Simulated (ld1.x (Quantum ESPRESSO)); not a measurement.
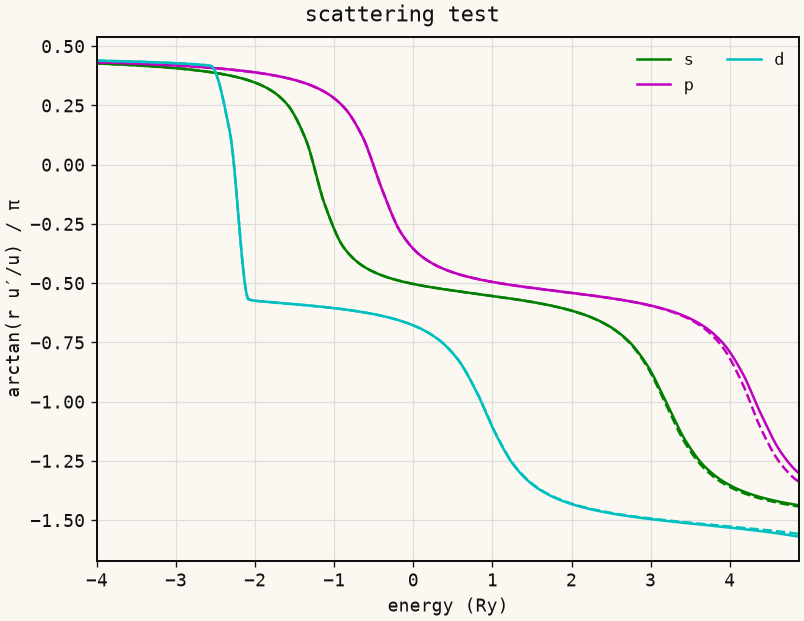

Unwrapped phase arctan(r u′/u) in units of π against energy, all-electron (solid) and pseudo (dashed); the pseudo phase is matched to the all-electron one at the reference energy. Here u = r R(r). A near-vertical step is a level narrower than the spacing of the points behind the curves.

- Ghost states: the plot shows none: the two phases stay within 0.20 rad of each other in all channels drawn. The separate test gives: no ghost state below the valence levels in the s, p, d, f channels.
- Range over which the phases agree within 0.05 rad: s: over the whole range drawn; p: up to about 3.9 Ry; d: over the whole range drawn.

**Pseudopotential generation: Ge (part 1 of 2)**

Germanium (Ge, Z = 32), core [Ar], reference valence 3d10 4s1 4p3, valence charge 14. Computed at this level: ultrasoft potential, LDA (PZ), scalar-relativistic, made with ld1.x (Quantum ESPRESSO) 7.5.

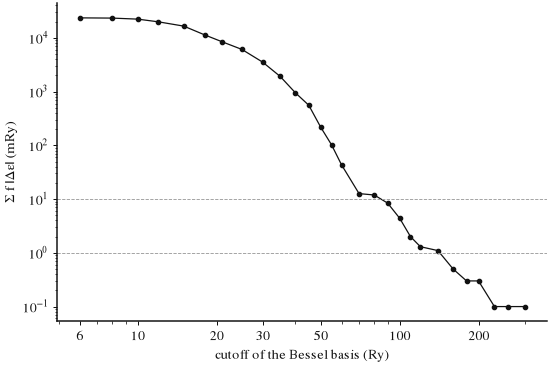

The pseudo-atom Hamiltonian at the reference potential is diagonalised in spherical Bessel functions (20 bohr box) up to the cutoff. Curve: occupation-weighted sum of the valence levels' distances from their values at 400 Ry.

- Cutoffs for 10 and 1 mRy in the occupation-weighted sum of levels: 90 Ry and 160 Ry, on the ladder of cutoffs that was run.
- Error at 70 Ry: about 13 mRy.

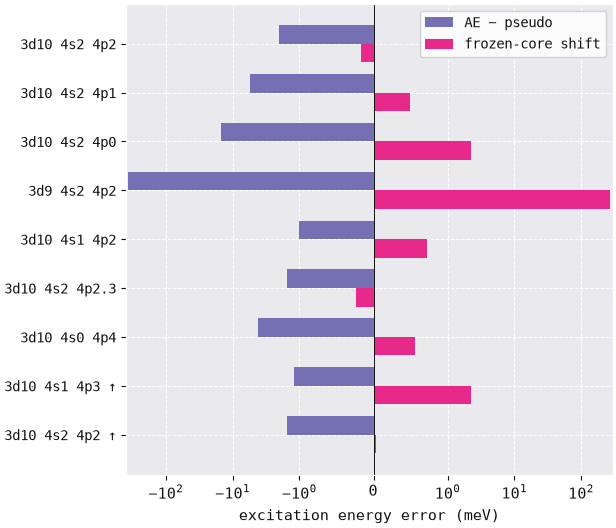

Errors, all-electron minus pseudo, of the energies of valence configurations relative to the unpolarised reference 3d10 4s1 4p3. An arrow marks spin-polarised runs filled by Hund’s rule. The frozen-core shift is the all-electron excitation energy with the core held at its reference shape less the relaxed one.

- Worst configuration: 3d9 4s2 4p2 (charge +1): the error is -366 meV on an all-electron energy of +30.90 eV relative to the reference, or 1.2 %.
- Configurations within 10 meV and within 50 meV: 7 and 8 of 9.

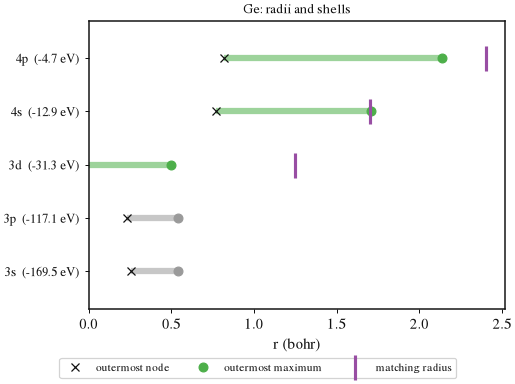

Outer shells of the all-electron reference atom: each bar runs from the outermost node (or the nucleus) to the outermost maximum of u(r); the tick is the radius chosen for the pseudo-wave. Shells without a tick have no pseudo-wave of their own. Levels, nodes and maxima are from ld1.x, scalar-relativistic.

- Radii against the shells: 3d: 1.25 bohr, outside the maximum; 4s: 1.70 bohr, between node and maximum; 4p: 2.40 bohr, outside the maximum.

Input and output of the run follow.

### Input
```
 &input
   title='Ge', zed=32., rel=1, dft='PZ', iswitch=3,
   config='[Ar] 3d10 4s1 4p3',
   nld=3, rlderiv=2.60, eminld=-4.0, emaxld=5.0, deld=0.02
 /
 &inputp
   pseudotype=3, tm=.true., lloc=-2, rcloc=2.25,
   nlcc=.true., new_core_ps=.true., rcore=0.90,
   which_augfun='PSQ', rmatch_augfun=0.70,
   file_pseudopw='Ge.UPF', file_wfcaegen='ae.wfc', file_wfcncgen='nc.wfc', file_beta='beta', file_chi='chi', file_wfcusgen='us.wfc'
 /
6
4S  1  0   1.00   0.00  1.60  1.70  0.0
4S  1  0   0.00  -1.20  1.60  1.70  0.0
4P  2  1   3.00   0.00  2.20  2.40  0.0
4P  2  1   0.00   1.95  2.20  2.40  0.0
3D  3  2  10.00   0.00  0.95  1.25  0.0
3D  3  2   0.00  -0.55  0.95  1.25  0.0
 &test
   configts(1)='3d10 4s1 4p3'
 /
```

### Input of the test run
```
 &input
   title='Ge', zed=32., rel=1, dft='PZ', iswitch=2,
   config='[Ar] 3d10 4s1 4p3'
 /
 &test
   file_pseudo='Ge.UPF', nconf=10,
   configts(1)='3d10 4s1 4p3',
   configts(2)='3d10 4s2 4p2',
   configts(3)='3d10 4s2 4p1',
   configts(4)='3d10 4s2 4p0',
   configts(5)='3d9 4s2 4p2',
   configts(6)='3d10 4s1 4p2',
   configts(7)='3d10 4s2 4p2.3',
   configts(8)='3d10 4s0 4p4',
   configts(9)='3d10 4s1 4p3', lsdts(9)=1,
   configts(10)='3d10 4s2 4p2', lsdts(10)=1
 /
```

Command:
```bash
ld1.x < Ge.in > Ge.out
```

### Output
```
     Program LD1 v.7.5
     --------------------------- All-electron run ----------------------------

     Ge
     scalar relativistic calculation

     atomic number is 32.00
     dft =PZ   lsd =0 sic =0 latt =0  beta=0.20 tr2=1.0E-14
     Exchange-correlation= PZ
                           (   1   1   0   0   0   0   0)
     mesh =1207 r(mesh) = 100.41023 a.u. xmin = -7.00 dx = 0.01250
     1 Ry =  13.60569312 eV, c = 137.03599908

     n l     nl                  e(Ry)          e(Ha)          e(eV)
     1 0     1S 1( 2.00)      -804.2924      -402.1462    -10942.9561
     2 0     2S 1( 2.00)      -100.7796       -50.3898     -1371.1757
     2 1     2P 1( 6.00)       -88.1824       -44.0912     -1199.7825
     3 0     3S 1( 2.00)       -12.4583        -6.2292      -169.5045
     3 1     3P 1( 6.00)        -8.6100        -4.3050      -117.1448
     3 2     3D 1(10.00)        -2.2985        -1.1492       -31.2726
     4 0     4S 1( 1.00)        -0.9492        -0.4746       -12.9141
     4 1     4P 1( 3.00)        -0.3475        -0.1738        -4.7285

     final scf error:  6.8E-15 reached in  23 iterations

     Etot =   -4191.201276 Ry,   -2095.600638 Ha,  -57024.198376 eV

     Ekin =    4265.507983 Ry,    2132.753992 Ha,   58035.192632 eV
     Encl =  -10103.847500 Ry,   -5051.923750 Ha, -137469.848445 eV
     Eh   =    1800.042420 Ry,     900.021210 Ha,   24490.824776 eV
     Exc  =    -152.904179 Ry,     -76.452090 Ha,   -2080.367338 eV

     normalization and overlap integrals

     s(1S/1S) =  1.000000  <r> =   0.0471  <r2> =    0.0030  r(max) =   0.0309
     s(2S/2S) =  1.000000  <r> =   0.2104  <r2> =    0.0522  r(max) =   0.1754
     s(2P/2P) =  1.000000  <r> =   0.1839  <r2> =    0.0414  r(max) =   0.1418
     s(3S/3S) =  1.000000  <r> =   0.6254  <r2> =    0.4514  r(max) =   0.5402
     s(3P/3P) =  1.000000  <r> =   0.6477  <r2> =    0.4943  r(max) =   0.5402
     s(3D/3D) =  1.000000  <r> =   0.7349  <r2> =    0.6926  r(max) =   0.5012
     s(4S/4S) =  1.000000  <r> =   2.0721  <r2> =    4.9610  r(max) =   1.7062
     s(4P/4P) =  1.000000  <r> =   2.7686  <r2> =    9.1034  r(max) =   2.1367

     ------------------------ End of All-electron run ------------------------

     --------------------- Generating US pseudopotential ---------------------

      Generating local potential from pseudized AE potential:
      Matching radius rcloc =   2.2500
      Enforcing V''(0)=0 (lloc=-2)

      Local pseudo, rcloc= 2.246 Estimated cut-off energy=     6.20 Ry

      Computing core charge for nlcc:

       r > 0.90 : true rho core
      Core charge pseudized with two Bessel functions
      Integrated core pseudo-charge :   9.71
      Wfc-us  4S rcutus= 1.706  Estimated cut-off energy=    15.23 Ry
      Wfc-us  4S rcutus= 1.706  Estimated cut-off energy=    14.89 Ry
      Wfc-us  4P rcutus= 2.421  Estimated cut-off energy=    13.01 Ry
      Wfc-us  4P rcutus= 2.421  Estimated cut-off energy=    22.83 Ry
      Wfc-us  3D rcutus= 1.264  Estimated cut-off energy=    74.11 Ry
      Wfc-us  3D rcutus= 1.264  Estimated cut-off energy=   120.83 Ry

     Q pseudized with Bessel functions
     Expected ecutrho=    3165.7031 due to l1=  2   l2=  2

     ------------------- End of pseudopotential generation -------------------

     --------------------------- All-electron run ----------------------------

     Ge
     scalar relativistic calculation

     atomic number is 32.00
     dft =PZ   lsd =0 sic =0 latt =0  beta=0.20 tr2=1.0E-14
     Exchange-correlation= PZ
                           (   1   1   0   0   0   0   0)
     mesh =1207 r(mesh) = 100.41023 a.u. xmin = -7.00 dx = 0.01250
     1 Ry =  13.60569312 eV, c = 137.03599908

     n l     nl                  e(Ry)          e(Ha)          e(eV)
     1 0     1S 1( 2.00)      -804.2924      -402.1462    -10942.9561
     2 0     2S 1( 2.00)      -100.7796       -50.3898     -1371.1757
     2 1     2P 1( 6.00)       -88.1824       -44.0912     -1199.7825
     3 0     3S 1( 2.00)       -12.4583        -6.2292      -169.5045
     3 1     3P 1( 6.00)        -8.6100        -4.3050      -117.1448
     3 2     3D 1(10.00)        -2.2985        -1.1492       -31.2726
     4 0     4S 1( 1.00)        -0.9492        -0.4746       -12.9141
     4 1     4P 1( 3.00)        -0.3475        -0.1738        -4.7285

     final scf error:  6.8E-15 reached in  23 iterations

     Etot =   -4191.201276 Ry,   -2095.600638 Ha,  -57024.198376 eV

     Ekin =    4265.507983 Ry,    2132.753992 Ha,   58035.192632 eV
     Encl =  -10103.847500 Ry,   -5051.923750 Ha, -137469.848445 eV
     Eh   =    1800.042420 Ry,     900.021210 Ha,   24490.824776 eV
     Exc  =    -152.904179 Ry,     -76.452090 Ha,   -2080.367338 eV

     normalization and overlap integrals

     s(1S/1S) =  1.000000  <r> =   0.0471  <r2> =    0.0030  r(max) =   0.0309
     s(2S/2S) =  1.000000  <r> =   0.2104  <r2> =    0.0522  r(max) =   0.1754
     s(2P/2P) =  1.000000  <r> =   0.1839  <r2> =    0.0414  r(max) =   0.1418
     s(3S/3S) =  1.000000  <r> =   0.6254  <r2> =    0.4514  r(max) =   0.5402
     s(3P/3P) =  1.000000  <r> =   0.6477  <r2> =    0.4943  r(max) =   0.5402
     s(3D/3D) =  1.000000  <r> =   0.7349  <r2> =    0.6926  r(max) =   0.5012
     s(4S/4S) =  1.000000  <r> =   2.0721  <r2> =    4.9610  r(max) =   1.7062
     s(4P/4P) =  1.000000  <r> =   2.7686  <r2> =    9.1034  r(max) =   2.1367

     ------------------------ End of All-electron run ------------------------

     Computing logarithmic derivative in   2.59357
     Computing logarithmic derivative in   2.59357
     Computing the partial wave expansion
     R is outside the sphere for l=    0 j= 0.00
     R is outside the sphere for l=    0 j= 0.00
     R is outside the sphere for l=    1 j= 0.00
     R is outside the sphere for l=    1 j= 0.00
     R is outside the sphere for l=    2 j= 0.00
     R is outside the sphere for l=    2 j= 0.00

     ---------------------- Testing the pseudopotential ----------------------

     Ge
     scalar relativistic calculation

     atomic number is 32.00   valence charge is 14.00
     dft =PZ   lsd =0 sic =0 latt =0  beta=0.20 tr2=1.0E-14
     mesh =1207 r(mesh) = 100.41023 xmin = -7.00 dx = 0.01250

     n l     nl             e AE (Ry)        e PS (Ry)    De AE-PS (Ry)
     3 2     3D   1(10.00)       -2.29850       -2.29850       -0.00000
     1 0     4S   1( 1.00)       -0.94917       -0.94917        0.00000
     2 1     4P   1( 3.00)       -0.34754       -0.34754        0.00000

     eps = 7.0E-15  iter =  3

     Etot =   -4191.201276 Ry,   -2095.600638 Ha,  -57024.198376 eV
     Etotps =  -213.767276 Ry,    -106.883638 Ha,   -2908.451957 eV

     Ekin =      55.159620 Ry,      27.579810 Ha,     750.484864 eV
     Encl =    -336.425677 Ry,    -168.212838 Ha,   -4577.304519 eV
     Ehrt =     169.339785 Ry,      84.669892 Ha,    2303.985142 eV
     Ecxc =     -56.195497 Ry,     -28.097748 Ha,    -764.578683 eV
     (Ecc =     -23.107937 Ry,     -11.553968 Ha,    -314.399498 eV)
     Epseu=     -45.645507 Ry,     -22.822754 Ha,    -621.038761 eV

     ---------------------- End of pseudopotential test ----------------------
```

### Output of the test run (extracts)
```
     ---------------------- Testing the pseudopotential ----------------------

     Ge
     scalar relativistic calculation

     atomic number is 32.00   valence charge is 14.00
     dft =PZ   lsd =0 sic =0 latt =0  beta=0.20 tr2=1.0E-14
     mesh =1207 r(mesh) = 100.41023 xmin = -7.00 dx = 0.01250

     n l     nl             e AE (Ry)        e PS (Ry)    De AE-PS (Ry)
     3 2     3D   1(10.00)       -2.29850       -2.29850       -0.00000
     1 0     4S   1( 1.00)       -0.94917       -0.94917        0.00000
     2 1     4P   1( 3.00)       -0.34754       -0.34754        0.00000

     eps = 7.0E-15  iter =  3

     Etot =   -4191.201276 Ry,   -2095.600638 Ha,  -57024.198376 eV
     Etotps =  -213.767276 Ry,    -106.883638 Ha,   -2908.451957 eV

     Ekin =      55.159620 Ry,      27.579810 Ha,     750.484864 eV
     Encl =    -336.425677 Ry,    -168.212838 Ha,   -4577.304519 eV
     Ehrt =     169.339785 Ry,      84.669892 Ha,    2303.985142 eV
     Ecxc =     -56.195497 Ry,     -28.097748 Ha,    -764.578683 eV
     (Ecc =     -23.107937 Ry,     -11.553968 Ha,    -314.399498 eV)
     Epseu=     -45.645507 Ry,     -22.822754 Ha,    -621.038761 eV

     ---------------------- End of pseudopotential test ----------------------

     ---------------------- Testing the pseudopotential ----------------------

     Ge
     scalar relativistic calculation

     atomic number is 32.00   valence charge is 14.00
     dft =PZ   lsd =0 sic =0 latt =0  beta=0.20 tr2=1.0E-14
     mesh =1207 r(mesh) = 100.41023 xmin = -7.00 dx = 0.01250

     n l     nl             e AE (Ry)        e PS (Ry)    De AE-PS (Ry)
     3 2     3D   1(10.00)       -2.17214       -2.17362        0.00149
     1 0     4S   1( 2.00)       -0.87825       -0.87799       -0.00027
     2 1     4P   1( 2.00)       -0.29784       -0.29794        0.00010

     eps = 2.7E-15  iter =  9

     Etot =   -4191.792465 Ry,   -2095.896232 Ha,  -57032.241908 eV
     Etotps =  -214.358316 Ry,    -107.179158 Ha,   -2916.493472 eV
     dEtot_ae =      -0.591189 Ry
     dEtot_ps =      -0.591040 Ry,   Delta E=      -0.000148 Ry

     Ekin =      54.511346 Ry,      27.255673 Ha,     741.664649 eV
     Encl =    -338.134592 Ry,    -169.067296 Ha,   -4600.555490 eV
     Ehrt =     170.850962 Ry,      85.425481 Ha,    2324.545759 eV
     Ecxc =     -56.308160 Ry,     -28.154080 Ha,    -766.111552 eV
     (Ecc =     -23.107937 Ry,     -11.553968 Ha,    -314.399498 eV)
     Epseu=     -45.277872 Ry,     -22.638936 Ha,    -616.036838 eV

     ---------------------- End of pseudopotential test ----------------------

     ---------------------- Testing the pseudopotential ----------------------

     Ge
     scalar relativistic calculation

     atomic number is 32.00   valence charge is 14.00
     dft =PZ   lsd =0 sic =0 latt =0  beta=0.20 tr2=1.0E-14
     mesh =1207 r(mesh) = 100.41023 xmin = -7.00 dx = 0.01250

     n l     nl             e AE (Ry)        e PS (Ry)    De AE-PS (Ry)
     3 2     3D   1(10.00)       -2.83786       -2.84039        0.00253
     1 0     4S   1( 2.00)       -1.48072       -1.48043       -0.00029
     2 1     4P   1( 1.00)       -0.84337       -0.84367        0.00030

     eps = 9.0E-17  iter =  9

     Etot =   -4191.231204 Ry,   -2095.615602 Ha,  -57024.605573 eV
     Etotps =  -213.796797 Ry,    -106.898399 Ha,   -2908.853614 eV
     dEtot_ae =      -0.029928 Ry
     dEtot_ps =      -0.029521 Ry,   Delta E=      -0.000407 Ry

     Ekin =      54.110706 Ry,      27.055353 Ha,     736.213656 eV
     Encl =    -328.791727 Ry,    -164.395863 Ha,   -4473.439334 eV
     Ehrt =     162.032285 Ry,      81.016143 Ha,    2204.561552 eV
     Ecxc =     -55.853476 Ry,     -27.926738 Ha,    -759.925257 eV
     (Ecc =     -23.107937 Ry,     -11.553968 Ha,    -314.399498 eV)
     Epseu=     -45.294586 Ry,     -22.647293 Ha,    -616.264231 eV

     ---------------------- End of pseudopotential test ----------------------

     ---------------------- Testing the pseudopotential ----------------------

     Ge
     scalar relativistic calculation

     atomic number is 32.00   valence charge is 14.00
     dft =PZ   lsd =0 sic =0 latt =0  beta=0.20 tr2=1.0E-14
     mesh =1207 r(mesh) = 100.41023 xmin = -7.00 dx = 0.01250

     n l     nl             e AE (Ry)        e PS (Ry)    De AE-PS (Ry)
     3 2     3D   1(10.00)       -3.64131       -3.64616        0.00485
     1 0     4S   1( 2.00)       -2.17815       -2.17785       -0.00030
     2 1     4P   1( 0.00)       -1.47900       -1.47980        0.00081

     eps = 1.4E-15  iter =  7

     Etot =   -4190.076128 Ry,   -2095.038064 Ha,  -57008.889960 eV
     Etotps =  -212.641040 Ry,    -106.320520 Ha,   -2893.128730 eV
     dEtot_ae =       1.125148 Ry
     dEtot_ps =       1.126236 Ry,   Delta E=      -0.001089 Ry

     Ekin =      53.434165 Ry,      26.717083 Ha,     727.008855 eV
     Encl =    -317.524290 Ry,    -158.762145 Ha,   -4320.138046 eV
     Ehrt =     152.108470 Ry,      76.054235 Ha,    2069.541164 eV
     Ecxc =     -55.315536 Ry,     -27.657768 Ha,    -752.606205 eV
     (Ecc =     -23.107937 Ry,     -11.553968 Ha,    -314.399498 eV)
     Epseu=     -45.343849 Ry,     -22.671925 Ha,    -616.934498 eV

     ---------------------- End of pseudopotential test ----------------------

     ---------------------- Testing the pseudopotential ----------------------

     Ge
     scalar relativistic calculation

     atomic number is 32.00   valence charge is 14.00
     dft =PZ   lsd =0 sic =0 latt =0  beta=0.20 tr2=1.0E-14
     mesh =1207 r(mesh) = 100.41023 xmin = -7.00 dx = 0.01250

     n l     nl             e AE (Ry)        e PS (Ry)    De AE-PS (Ry)
     3 2     3D   1( 9.00)       -3.60029       -3.65362        0.05333  !
     1 0     4S   1( 2.00)       -1.68839       -1.69034        0.00195
     2 1     4P   1( 2.00)       -0.98292       -0.98532        0.00240

     eps = 6.0E-15  iter = 19

     Etot =   -4188.929969 Ry,   -2094.464985 Ha,  -56993.295678 eV
     Etotps =  -211.469043 Ry,    -105.734521 Ha,   -2877.182897 eV
     dEtot_ae =       2.271306 Ry
     dEtot_ps =       2.298234 Ry,   Delta E=      -0.026927 Ry

     Ekin =      53.785156 Ry,      26.892578 Ha,     731.784324 eV
     Encl =    -320.494056 Ry,    -160.247028 Ha,   -4360.543769 eV
     Ehrt =     153.539435 Ry,      76.769717 Ha,    2089.010434 eV
     Ecxc =     -54.581284 Ry,     -27.290642 Ha,    -742.616199 eV
     (Ecc =     -23.107937 Ry,     -11.553968 Ha,    -314.399498 eV)
     Epseu=     -43.718294 Ry,     -21.859147 Ha,    -594.817687 eV

     ---------------------- End of pseudopotential test ----------------------

     ---------------------- Testing the pseudopotential ----------------------

     Ge
     scalar relativistic calculation

     atomic number is 32.00   valence charge is 14.00
     dft =PZ   lsd =0 sic =0 latt =0  beta=0.20 tr2=1.0E-14
     mesh =1207 r(mesh) = 100.41023 xmin = -7.00 dx = 0.01250

     n l     nl             e AE (Ry)        e PS (Ry)    De AE-PS (Ry)
     3 2     3D   1(10.00)       -2.96385       -2.96451        0.00066
     1 0     4S   1( 1.00)       -1.55296       -1.55289       -0.00008
     2 1     4P   1( 2.00)       -0.90019       -0.90022        0.00004

     eps = 9.9E-17  iter =  9

     Etot =   -4190.586127 Ry,   -2095.293064 Ha,  -57015.828851 eV
     Etotps =  -213.152052 Ry,    -106.576026 Ha,   -2900.081410 eV
     dEtot_ae =       0.615149 Ry
     dEtot_ps =       0.615224 Ry,   Delta E=      -0.000075 Ry

     Ekin =      54.813744 Ry,      27.406872 Ha,     745.778981 eV
     Encl =    -327.099852 Ry,    -163.549926 Ha,   -4450.420205 eV
     Ehrt =     160.564314 Ry,      80.282157 Ha,    2184.588783 eV
     Ecxc =     -55.733511 Ry,     -27.866756 Ha,    -758.293049 eV
     (Ecc =     -23.107937 Ry,     -11.553968 Ha,    -314.399498 eV)
     Epseu=     -45.696747 Ry,     -22.848374 Ha,    -621.735920 eV
```

(Continued in part 2.) Outcome of the run: generated.

Cost: the calculation behind this took 2.2 s (wall time) on one thread (processor not recorded).
